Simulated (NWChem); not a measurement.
# ZnHF: single-point calculation (part 1 of 2)

ZnHF, SMILES [F][ZnH], computed with QCISD/6-31G*/SBKJC-VDZ, RHF, core potentials SBKJC-VDZ (NWChem 7.3.0).

The geometry comes from this level: GFN2-xTB.

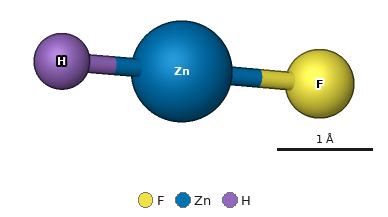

*The structure (ball-and-stick view, seen at a tilt). Sticks mark near contacts.*

### Input file
```
start test
title "FHZn energy"
memory total 2200 mb
charge 0

geometry units angstroms noautosym nocenter noautoz
F       -1.269770       0.743230      -0.610620
Zn       0.059230      -0.032330       0.028750
H        1.210540      -0.710900       0.581870
end

basis spherical bse
* library 6-31G* except Zn
Zn library SBKJC-VDZ
end

ecp bse
Zn library SBKJC-VDZ
end

scf
singlet
rhf
maxiter 60
print medium
end

tce
scf
qcisd
freeze core 1 virtual 5
maxiter 100
end

set lindep:tol 0.0001
task tce
```

Run on 1 thread of AMD EPYC (Zen 3), 24 GiB of memory available, shared host.

Launched with:
```bash
nwchem test.nw > test.out
```

### Log
```
Northwest Computational Chemistry Package (NWChem) 7.3.0
             --------------------------------------------------------

           Job information
           ---------------

    nwchem branch   = 7.3.0
    use scalapack   = T
    input           = test.nw
    prefix          = test.
    data base       = ./test.db
    status          = startup
    nproc           =        1

           Memory information
           ------------------

    heap     =     72089598 doubles =      550.0 Mbytes
    stack    =     72089595 doubles =      550.0 Mbytes
    global   =    144179200 doubles =     1100.0 Mbytes (distinct from heap & stack)
    total    =    288358393 doubles =     2200.0 Mbytes
    verify   = yes
    hardfail = no

           Directory information
           ---------------------

  0 permanent = .
  0 scratch   = .

                                NWChem Input Module
                                -------------------

                                    FHZn energy
                                    -----------

 Scaling coordinates for geometry "geometry" by  1.889725989
 (inverse scale =  0.529177249)

                             Geometry "geometry" -> ""
                             -------------------------

 Output coordinates in angstroms (scale by  1.889725989 to convert to a.u.)

  No.       Tag          Charge          X              Y              Z
 ---- ---------------- ---------- -------------- -------------- --------------
    1 F                    9.0000    -1.26977000     0.74323000    -0.61062000
    2 Zn                  30.0000     0.05923000    -0.03233000     0.02875000
    3 H                    1.0000     1.21054000    -0.71090000     0.58187000

      Atomic Mass
      -----------

      F                 18.998400
      Zn                63.929100
      H                  1.007825

 Effective nuclear repulsion energy (a.u.)      98.2522511519

            Nuclear Dipole moment (a.u.)
            ----------------------------
        X                 Y               Z
 ---------------- ---------------- ----------------
   -15.9502133093     9.4642579768    -7.6556768222

            XYZ format geometry
            -------------------
     3
 geometry
 F                    -1.26977000     0.74323000    -0.61062000
 Zn                    0.05923000    -0.03233000     0.02875000
 H                     1.21054000    -0.71090000     0.58187000

 ==============================================================================
                                internuclear distances
 ------------------------------------------------------------------------------
       center one      |      center two      | atomic units |  angstroms
 ------------------------------------------------------------------------------
    2 Zn               |   1 F                |     3.14883  |     1.66629
    3 H                |   2 Zn               |     2.73320  |     1.44634
 ------------------------------------------------------------------------------
                         number of included internuclear distances:          2
 ==============================================================================

 ==============================================================================
                                 internuclear angles
 ------------------------------------------------------------------------------
        center 1       |       center 2       |       center 3       |  degrees
 ------------------------------------------------------------------------------
    1 F                |   2 Zn               |   3 H                |   179.76
 ------------------------------------------------------------------------------
                            number of included internuclear angles:          1
 ==============================================================================

 Summary of "ao basis" -> "" (spherical)
 ------------------------------------------------------------------------------
       Tag                 Description            Shells   Functions and Types
 ---------------- ------------------------------  ------  ---------------------
 Zn                        SBKJC-VDZ                11       31   4s4p3d
 *                           6-31G*                all atoms except Zn

                 ECP       "ecp basis" -> "" (cartesian)
                -----
  [basis functions not shown]

                      Basis "ao basis" -> "ao basis" (spherical)
                      -----
  [basis functions not shown]

 Summary of "ao basis" -> "ao basis" (spherical)
 ------------------------------------------------------------------------------
       Tag                 Description            Shells   Functions and Types
 ---------------- ------------------------------  ------  ---------------------
 Zn                        SBKJC-VDZ                11       31   4s4p3d
 F                           6-31G*                  6       14   3s2p1d
 H                           6-31G*                  2        2   2s

                                 NWChem SCF Module
                                 -----------------

                                    FHZn energy

  ao basis        = "ao basis"
  functions       =    47
  atoms           =     3
  closed shells   =    15
  open shells     =     0
  charge          =   0.00
  wavefunction    = RHF
  input vectors   = atomic
  output vectors  = ./test.movecs
  use symmetry    = F
  symmetry adapt  = F

 Summary of "ao basis" -> "ao basis" (spherical)
 ------------------------------------------------------------------------------
       Tag                 Description            Shells   Functions and Types
 ---------------- ------------------------------  ------  ---------------------
 Zn                        SBKJC-VDZ                11       31   4s4p3d
 F                           6-31G*                  6       14   3s2p1d
 H                           6-31G*                  2        2   2s

 Forming initial guess at       0.0s

 Setting tolerance for linear dependence to 1.00D-04

      Superposition of Atomic Density Guess
      -------------------------------------

 Sum of atomic energies:        -348.85217681

      Non-variational initial energy
      ------------------------------

 Total energy =    -324.909793
 1-e energy   =    -678.007769
 2-e energy   =     287.086446
 HOMO         =      -0.447403
 LUMO         =       0.016320

 Starting SCF solution at       0.3s

 ----------------------------------------------
         Quadratically convergent ROHF

 Convergence threshold     :          1.000E-04
 Maximum no. of iterations :           60
 Final Fock-matrix accuracy:          1.000E-07
 ----------------------------------------------

              iter       energy          gnorm     gmax       time
             ----- ------------------- --------- --------- --------
                 1     -324.9022848610  1.07D+00  3.36D-01      0.6
                 2     -324.9635034465  2.60D-01  9.50D-02      1.1
                 3     -324.9703416679  9.04D-03  3.48D-03      2.2
                 4     -324.9703505889  3.83D-05  1.01D-05      3.7

       Final RHF  results
       ------------------

         Total SCF energy =   -324.970350588925
      One-electron energy =   -678.911739618152
      Two-electron energy =    287.929859167319
 Nuclear repulsion energy =     66.011529861908

        Time for solution =      3.4s

             Final eigenvalues
             -----------------

              1
    1  -26.2036
    2   -5.8428
    3   -3.9248
    4   -3.9248
    5   -3.9235
    6   -1.4827
    7   -0.8165
    8   -0.8158
    9   -0.8158
   10   -0.8126
   11   -0.8126
   12   -0.5734
   13   -0.5572
   14   -0.5572
   15   -0.4630
   16    0.0783
   17    0.0783
   18    0.1091
   19    0.1850
   20    0.3383
   21    0.3383
   22    0.3715
   23    0.5526
   24    0.9099
   25    0.9099

                       ROHF Final Molecular Orbital Analysis
                       -------------------------------------

 Vector    6  Occ=2.000000D+00  E=-1.482717D+00
              MO Center= -1.2D+00,  7.1D-01, -5.8D-01, r^2= 3.9D-01
   Bfn.  Coefficient  Atom+Function         Bfn.  Coefficient  Atom+Function
  ----- ------------  ---------------      ----- ------------  ---------------
     6      0.574931  1 F  s                  2      0.495138  1 F  s
     1     -0.235331  1 F  s

 Vector    7  Occ=2.000000D+00  E=-8.164844D-01
              MO Center= -6.7D-02,  4.1D-02, -3.2D-02, r^2= 7.3D-01
   Bfn.  Coefficient  Atom+Function         Bfn.  Coefficient  Atom+Function
  ----- ------------  ---------------      ----- ------------  ---------------
    31      0.428170  2 Zn d -2              34      0.342281  2 Zn d  1
    35     -0.228825  2 Zn d  2              32      0.205230  2 Zn d -1
    36      0.205002  2 Zn d -2              33      0.185503  2 Zn d  0
    39      0.163977  2 Zn d  1               3     -0.156592  1 F  px

 Vector    8  Occ=2.000000D+00  E=-8.157654D-01
              MO Center=  1.8D-02, -7.7D-03,  8.7D-03, r^2= 3.7D-01
   Bfn.  Coefficient  Atom+Function         Bfn.  Coefficient  Atom+Function
  ----- ------------  ---------------      ----- ------------  ---------------
    35      0.504506  2 Zn d  2              31      0.369004  2 Zn d -2
    34     -0.277692  2 Zn d  1              40      0.236025  2 Zn d  2
    36      0.172535  2 Zn d -2

 Vector    9  Occ=2.000000D+00  E=-8.157654D-01
              MO Center=  1.7D-02, -8.0D-03,  8.7D-03, r^2= 3.7D-01
   Bfn.  Coefficient  Atom+Function         Bfn.  Coefficient  Atom+Function
  ----- ------------  ---------------      ----- ------------  ---------------
    33      0.413146  2 Zn d  0              34     -0.365344  2 Zn d  1
    32     -0.315057  2 Zn d -1              35     -0.302926  2 Zn d  2
    38      0.193256  2 Zn d  0              39     -0.170895  2 Zn d  1

 Vector   10  Occ=2.000000D+00  E=-8.125603D-01
              MO Center=  5.9D-02, -3.2D-02,  2.9D-02, r^2= 2.8D-01
   Bfn.  Coefficient  Atom+Function         Bfn.  Coefficient  Atom+Function
  ----- ------------  ---------------      ----- ------------  ---------------
    32      0.589660  2 Zn d -1              34     -0.312712  2 Zn d  1
    37      0.277504  2 Zn d -1              35     -0.220162  2 Zn d  2
    31     -0.174067  2 Zn d -2

 Vector   11  Occ=2.000000D+00  E=-8.125603D-01
              MO Center=  5.9D-02, -3.2D-02,  2.9D-02, r^2= 2.8D-01
   Bfn.  Coefficient  Atom+Function         Bfn.  Coefficient  Atom+Function
  ----- ------------  ---------------      ----- ------------  ---------------
    33      0.533280  2 Zn d  0              31     -0.346264  2 Zn d -2
    34      0.255854  2 Zn d  1              38      0.250974  2 Zn d  0
    35      0.229511  2 Zn d  2              36     -0.162962  2 Zn d -2
```

Time and hardware: the NWChem run behind this (3 atoms in its input) took 8.4 s (wall time) on one thread of AMD EPYC 7B13 (Zen 3). The machine was shared, so the time is rough.
